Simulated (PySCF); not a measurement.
**Atomic calculation, with input and output: Nb⁺**

Nb⁺, configuration 1s2 2s2 2p6 3s2 3p6 3d10 4s2 4p6 4d3 5s1, multiplicity 3. Computed at this level: unrestricted B3LYP, x2c-TZVPPall plus 1 even-tempered diffuse shell per l, spin-free X2C-1e, Gaussian nucleus (PySCF).

## Input
```python
from pyscf import gto, scf, dft, mp, cc
import basis_set_exchange as bse
mol = gto.M(atom="Nb 0 0 0", charge=1, spin=2, symmetry="D2h",
            basis=gto.basis.parse(bse.get_basis("x2c-TZVPPall", elements=["Nb"], fmt="nwchem", augment_diffuse=1)),
            nucmod="G")
mf = dft.UKS(mol, xc="B3LYP").sfx2c1e()
mf.irrep_nelec = {'Ag': (6, 7), 'B1g': (2, 1), 'B2g': (2, 1), 'B3g': (2, 1), 'B1u': (3, 3), 'B2u': (3, 3), 'B3u': (3, 3)}
mf.kernel()
```

The script is an equivalent of what the driver set up; the driver started from orbitals of its own, so the log can be shorter than this script's would be, and it computed the properties (radii, ⟨L²⟩, response) afterwards. It held the occupations shell by shell, which the script's counts by irreducible representation don't always enforce.

## Log (extracts)
```
damping factor = 0
level_shift factor = 0
DIIS = <class 'pyscf.scf.diis.CDIIS'>
diis_start_cycle = 1
diis_space = 10
diis_damp = 0
SCF conv_tol = 1e-09
SCF conv_tol_grad = None
number electrons alpha = 21  beta = 19
XC functionals = B3LYP
    P. J. Stephens, F. J. Devlin, C. F. Chabalowski, and M. J. Frisch.,  J. Phys. Chem. 98, 11623 (1994)
cycle= 1 E= -3819.09026598952  delta_E= -0.0113  |g|= 0.0493  |ddm|= 0.471
cycle= 2 E= -3819.09047351634  delta_E= -0.000208  |g|= 0.0183  |ddm|= 0.0753
cycle= 3 E= -3819.09049309321  delta_E= -1.96e-05  |g|= 0.00165  |ddm|= 0.0121
cycle= 4 E= -3819.09049373721  delta_E= -6.44e-07  |g|= 0.000609  |ddm|= 0.00592
cycle= 5 E= -3819.09049384767  delta_E= -1.1e-07  |g|= 1.8e-05  |ddm|= 0.000991
cycle= 6 E= -3819.09049384782  delta_E= -1.52e-10  |g|= 7.94e-07  |ddm|= 0.000108
converged SCF energy = -3819.09049384782  <S^2> = 3.0009238  2S+1 = 3.6060637
```

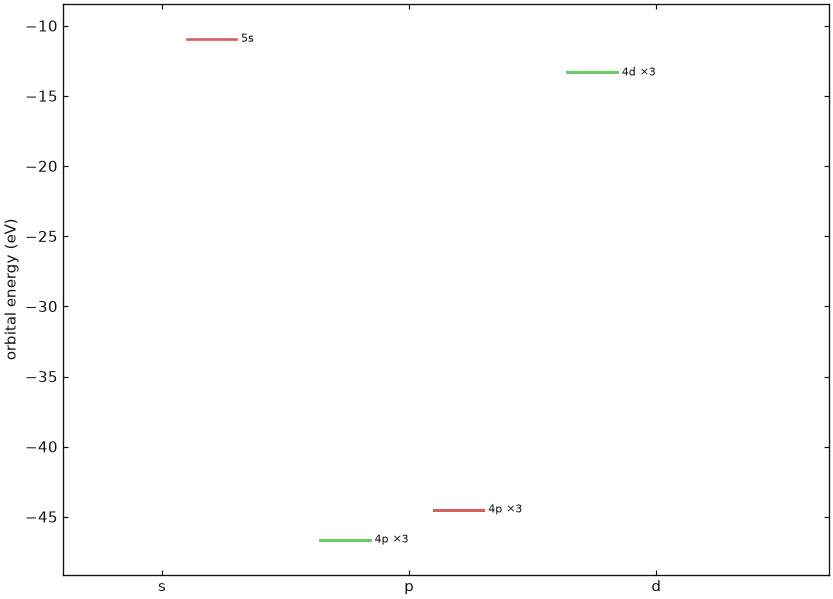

Fig. 1: Orbital energies of the mean field, from the top down to −46.6 eV, by angular momentum, α spin at the left of each column and β at the right; ×n counts the orbitals under one label. The highest filled orbital is 5s β at −10.9 eV, the lowest empty one d α at −10.2 eV.

## Results in brief

| quantity | value |
| --- | --- |
| outcome | converged |
| total energy | −3819.0905 hartree |
| ⟨S²⟩ | 3.001 |
| ⟨L²⟩ | 12.01 |
| SCF iterations | 6 |
| hardware | 1 CPU thread, shared host |
| CPU time | 4.5 s (integrals apart) |

## Notes

This is not the ground configuration of the species. ⟨S²⟩ is 3.00 where a pure state of this multiplicity has 2.00, so the determinant is spin-contaminated.
